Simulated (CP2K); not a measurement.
# CHF3O3S (SMILES O=S(=O)(O)C(F)(F)F): BLYP-D3(BJ)/DZVP-MOLOPT-SR-GTH (core potential)

Aim: the vertical ionisation energy of CHF3O3S at BLYP-D3(BJ)/DZVP-MOLOPT-SR-GTH (core potential), from 2 runs. 

The calculation is run with CP2K 2026.2.

2 further runs of the same task are left out: 1 that didn't finish, 1 set aside as unsound or not needed.

## Step 1: The structure to begin with

The species is CHF3O3S (9 atoms), meant as a singlet with charge 0. As SMILES, `O=S(=O)(O)C(F)(F)F`. The coordinates come from a PBE0-D4/def2-TZVP relaxation. This is one conformer, not always the lowest.

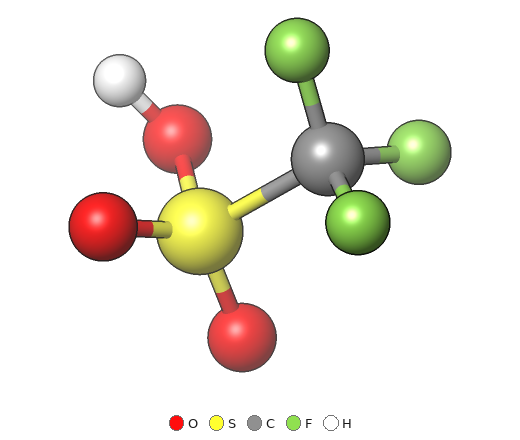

The structure, seen from a chosen angle (oxygen red, sulfur yellow, carbon grey, fluorine green, hydrogen white).

## Step 2: A single-point energy at BLYP-D3(BJ)/DZVP-MOLOPT-SR-GTH (core potential)

Contents of qs.inp:

```
&GLOBAL
 PROJECT qs
 RUN_TYPE ENERGY
 PRINT_LEVEL MEDIUM
&END GLOBAL
&FORCE_EVAL
 METHOD Quickstep
 &DFT
  BASIS_SET_FILE_NAME BASIS_MOLOPT
  POTENTIAL_FILE_NAME GTH_POTENTIALS
  &QS
   METHOD GPW
   EPS_DEFAULT 1.0E-10
  &END QS
  ! real-space grids
  &MGRID
   CUTOFF 400
   REL_CUTOFF 50
   NGRIDS 4
  &END MGRID
  &POISSON
   PERIODIC NONE
   POISSON_SOLVER MULTIPOLE
  &END POISSON
  &SCF
   SCF_GUESS ATOMIC
   EPS_SCF 1.0E-06
   MAX_SCF 40
   &OT
    MINIMIZER DIIS
    PRECONDITIONER FULL_ALL
   &END OT
   &OUTER_SCF
    EPS_SCF 1.0E-06
    MAX_SCF 8
   &END OUTER_SCF
  &END SCF
  &XC
   &XC_FUNCTIONAL BLYP
   &END XC_FUNCTIONAL
   &VDW_POTENTIAL
    POTENTIAL_TYPE PAIR_POTENTIAL
    &PAIR_POTENTIAL
     TYPE DFTD3(BJ)
     PARAMETER_FILE_NAME dftd3.dat
     REFERENCE_FUNCTIONAL BLYP
     R_CUTOFF 15
    &END PAIR_POTENTIAL
   &END VDW_POTENTIAL
  &END XC
  &PRINT
   &MOMENTS
    PERIODIC F
    REFERENCE COM
    MAX_MOMENT 1
   &END MOMENTS
   &MO_CUBES
    NLUMO 5
    NHOMO -1
    WRITE_CUBE F
   &END MO_CUBES
   &HIRSHFELD OFF
   &END HIRSHFELD
  &END PRINT
 &END DFT
 ! atoms, cell and kinds
 &SUBSYS
  ! vacuum box
  &CELL
   ABC 9.6 10.6 10.5
   PERIODIC NONE
  &END CELL
  &COORD
   UNIT bohr
   O      2.7644615    -1.0995749     1.8627786
   S      0.5640832    -1.4719833     0.3673061
   O      0.2730276    -3.4726552    -1.3794434
   O     -1.8382122    -1.4701124     2.1318378
   C      0.0059148     1.5056015    -1.3704861
   F     -0.1446774     3.4047951     0.2611224
   F      1.9169004     1.8975118    -2.9243701
   F     -2.1182318     1.3678405    -2.6688413
   H     -1.4232850    -0.6614041     3.7200960
  &END COORD
  &TOPOLOGY
   &CENTER_COORDINATES
   &END CENTER_COORDINATES
  &END TOPOLOGY
  &KIND O
   BASIS_SET DZVP-MOLOPT-SR-GTH-q6
   POTENTIAL GTH-BLYP-q6
  &END KIND
  &KIND S
   BASIS_SET DZVP-MOLOPT-SR-GTH-q6
   POTENTIAL GTH-BLYP-q6
  &END KIND
  &KIND C
   BASIS_SET DZVP-MOLOPT-SR-GTH-q4
   POTENTIAL GTH-BLYP-q4
  &END KIND
  &KIND F
   BASIS_SET DZVP-MOLOPT-SR-GTH-q7
   POTENTIAL GTH-BLYP-q7
  &END KIND
  &KIND H
   BASIS_SET DZVP-MOLOPT-SR-GTH-q1
   POTENTIAL GTH-BLYP-q1
  &END KIND
 &END SUBSYS
&END FORCE_EVAL
```

On the command line:

```console
$ OMP_NUM_THREADS=1 cp2k.psmp qs.inp > qs.out
```

Output:

```text
CP2K| version string:                                       CP2K version 2026.2
[...]
 GLOBAL| Method name                                                        CP2K
[...]
 GLOBAL| Run type                                                         ENERGY
[...]
 DFT| Spin restricted Kohn-Sham (RKS) calculation                            RKS
 DFT| Multiplicity                                                             1
[...]
 DFT| Charge                                                                   0
[...]
 FUNCTIONAL| BECKE88:
 FUNCTIONAL| LYP:
[...]
 QS| Method:                                                                 GPW
[...]
 QS| Density cutoff [a.u.]:                                                200.0
[...]
 QS| Relative density cutoff [a.u.]:                                        25.0
[...]
                             - Atoms:                                          9
[...]
                             - Spherical basis functions:                    109
[...]
 Number of electrons:                                                         50
[...]
     1 OT DIIS     0.15E+00    0.7     0.14534672      -132.2327900943 -1.32E+02
[...]
     5 OT DIIS     0.15E+00    0.7     0.00000096      -137.1569536698 -1.37E-09
  *** SCF run converged in     5 steps ***
[...]
  Overlap energy of the core charge distribution:               0.00000096570875
  Self energy of the core charge distribution:               -358.02027607873578
  Core Hamiltonian energy:                                    100.98010473307964
  Hartree energy:                                             148.84123572679150
  Exchange-correlation energy:                                -28.94126721469609
  Dispersion energy:                                           -0.01675180198260
  Total energy:                                              -137.15695366983456
[...]
                     Mulliken Population Analysis
 #  Atom  Element  Kind  Atomic population                           Net charge
       1     O        1          6.312154                             -0.312154
       2     S        2          5.250024                              0.749976
       3     O        1          6.284470                             -0.284470
       4     O        1          6.259491                             -0.259491
       5     C        3          3.753139                              0.246861
       6     F        4          7.120005                             -0.120005
       7     F        4          7.101230                             -0.101230
       8     F        4          7.101631                             -0.101631
       9     H        5          0.817855                              0.182145
 # Total charge                             50.000000                  0.000000
[...]
  Dipole moment [Debye]
    X= -0.1233625E+01 Y=  0.1484172E+01 Z=  0.1798641E+01  Total=      2.6381260
[...]
 HOMO - LUMO gap [eV] :    8.048951
 ENERGY| Total FORCE_EVAL ( QS ) energy [hartree]           -137.156953669834564
[...]
```

Wall time 34 s (1 thread of Arm Neoverse V2, shared host); peak memory 0.83 GiB.

## Step 3: The doublet cation, same level

Contents of job.inp:

```
&GLOBAL
  PROJECT job
  RUN_TYPE ENERGY
  PRINT_LEVEL MEDIUM
&END GLOBAL

&FORCE_EVAL
  METHOD QS
  &DFT
    BASIS_SET_FILE_NAME BASIS_MOLOPT
    POTENTIAL_FILE_NAME GTH_POTENTIALS
    CHARGE 1
    MULTIPLICITY 2
    UKS T
    ! Quickstep
    &QS
      METHOD GPW
      EPS_DEFAULT 1.0E-10
    &END QS
    &MGRID
      CUTOFF 400
      REL_CUTOFF 50
      NGRIDS 4
    &END MGRID
    ! cluster boundary conditions
    &POISSON
      PERIODIC NONE
      POISSON_SOLVER MULTIPOLE
    &END POISSON
    &SCF
      SCF_GUESS ATOMIC
      EPS_SCF 1.0E-05
      MAX_SCF 40
      &OT
        MINIMIZER DIIS
        PRECONDITIONER FULL_ALL
      &END OT
      &OUTER_SCF
        EPS_SCF 1.0E-05
        MAX_SCF 2
      &END OUTER_SCF
    &END SCF
    &XC
      &XC_FUNCTIONAL BLYP
      &END XC_FUNCTIONAL
      &VDW_POTENTIAL
        POTENTIAL_TYPE PAIR_POTENTIAL
        &PAIR_POTENTIAL
          TYPE DFTD3(BJ)
          PARAMETER_FILE_NAME dftd3.dat
          REFERENCE_FUNCTIONAL BLYP
          R_CUTOFF 15
        &END PAIR_POTENTIAL
      &END VDW_POTENTIAL
    &END XC
    &PRINT
      &MOMENTS
        PERIODIC F
        REFERENCE COM
        MAX_MOMENT 1
      &END MOMENTS
      &MO_CUBES
        NLUMO 2
        NHOMO -1
        WRITE_CUBE F
      &END MO_CUBES
      &HIRSHFELD OFF
      &END HIRSHFELD
    &END PRINT
  &END DFT
  ! structure
  &SUBSYS
    &CELL
      ABC 9.6 10.6 10.5
      PERIODIC NONE
    &END CELL
    &COORD
      UNIT bohr
      O      2.7644615    -1.0995749     1.8627786
      S      0.5640832    -1.4719833     0.3673061
      O      0.2730276    -3.4726552    -1.3794434
      O     -1.8382122    -1.4701124     2.1318378
      C      0.0059148     1.5056015    -1.3704861
      F     -0.1446774     3.4047951     0.2611224
      F      1.9169004     1.8975118    -2.9243701
      F     -2.1182318     1.3678405    -2.6688413
      H     -1.4232850    -0.6614041     3.7200960
    &END COORD
    &TOPOLOGY
      &CENTER_COORDINATES
      &END CENTER_COORDINATES
    &END TOPOLOGY
    &KIND O
      BASIS_SET DZVP-MOLOPT-SR-GTH-q6
      POTENTIAL GTH-BLYP-q6
    &END KIND
    &KIND S
      BASIS_SET DZVP-MOLOPT-SR-GTH-q6
      POTENTIAL GTH-BLYP-q6
    &END KIND
    &KIND C
      BASIS_SET DZVP-MOLOPT-SR-GTH-q4
      POTENTIAL GTH-BLYP-q4
    &END KIND
    &KIND F
      BASIS_SET DZVP-MOLOPT-SR-GTH-q7
      POTENTIAL GTH-BLYP-q7
    &END KIND
    &KIND H
      BASIS_SET DZVP-MOLOPT-SR-GTH-q1
      POTENTIAL GTH-BLYP-q1
    &END KIND
  &END SUBSYS
&END FORCE_EVAL
```

On the command line:

```console
$ OMP_NUM_THREADS=1 cp2k.psmp -i job.inp -o job.out
```

Output (excerpt; [...] marks lines left out):

```text
CP2K| version string:                                       CP2K version 2026.2
[...]
 GLOBAL| Method name                                                        CP2K
[...]
 GLOBAL| Run type                                                         ENERGY
[...]
 DFT| Spin unrestricted (spin-polarized) Kohn-Sham calculation               UKS
 DFT| Multiplicity                                                             2
[...]
 DFT| Charge                                                                   1
[...]
 FUNCTIONAL| BECKE88:
 FUNCTIONAL| LYP:
[...]
 QS| Method:                                                                 GPW
[...]
 QS| Density cutoff [a.u.]:                                                200.0
[...]
 QS| Relative density cutoff [a.u.]:                                        25.0
[...]
                             - Atoms:                                          9
[...]
                             - Spherical basis functions:                    109
[...]
 Number of electrons:                                                         25
[...]
     1 OT DIIS     0.15E+00    1.4     0.07379117      -131.9207981811 -1.32E+02
[...]
    11 OT DIIS     0.15E+00    1.5     0.00000842      -136.7296077335 -2.40E-07
  *** SCF run converged in    11 steps ***
[...]
  Overlap energy of the core charge distribution:               0.00000096570875
  Self energy of the core charge distribution:               -358.02027607873578
  Core Hamiltonian energy:                                    100.35407696162183
  Hartree energy:                                             149.45544758947463
  Exchange-correlation energy:                                -28.50210536959048
  Dispersion energy:                                           -0.01675180198260
  Total energy:                                              -136.72960773350363
[...]
                     Mulliken Population Analysis
 #  Atom  Element  Kind  Atomic population (alpha,beta) Net charge  Spin moment
       1     O        1         3.205146     2.891154    -0.096300     0.313992
       2     S        2         2.572142     2.585475     0.842383    -0.013333
       3     O        1         3.188642     2.880045    -0.068687     0.308596
[...]
  Dipole moment [Debye]
    X= -0.7358776E+00 Y= -0.3064779E+00 Z=  0.3005722E+01  Total=      3.1096317
[...]
 HOMO - LUMO gap [eV] :    0.407119
 ENERGY| Total FORCE_EVAL ( QS ) energy [hartree]           -136.729607733503627
[...]
```

Wall time 77 s (1 thread of Arm Neoverse V2, shared host); peak memory 1.1 GiB.

## Step 4: Outcome

Level: BLYP-D3(BJ)/DZVP-MOLOPT-SR-GTH (core potential).

| quantity | value |
| --- | --- |
| singlet CHF3O3S: total energy | -137.15695 Eh |
| singlet CHF3O3S: dipole moment | 2.64 D |
| singlet CHF3O3S: HOMO energy | -8.21 eV |
| singlet CHF3O3S: LUMO energy | -0.16 eV |
| singlet CHF3O3S: HOMO–LUMO gap | 8.05 eV |
| singlet CHF3O3S: dispersion energy | -43.98 kJ/mol |
| doublet cation: total energy | -136.72961 Eh |
| doublet cation: HOMO energy (highest over α and β) | -15.33 eV |
| doublet cation: LUMO energy (lowest over α and β) | -14.93 eV |
| doublet cation: dispersion energy | -43.98 kJ/mol |
| doublet cation: ⟨S²⟩ | 0.754 |
| vertical ionisation energy (to the doublet cation) | 11.629 eV |

What this shows: The vertical ionisation energy comes to 11.63 eV (1122 kJ/mol). −ε(HOMO) before ionisation, 8.21 eV, is 3.42 eV below this ionisation energy.
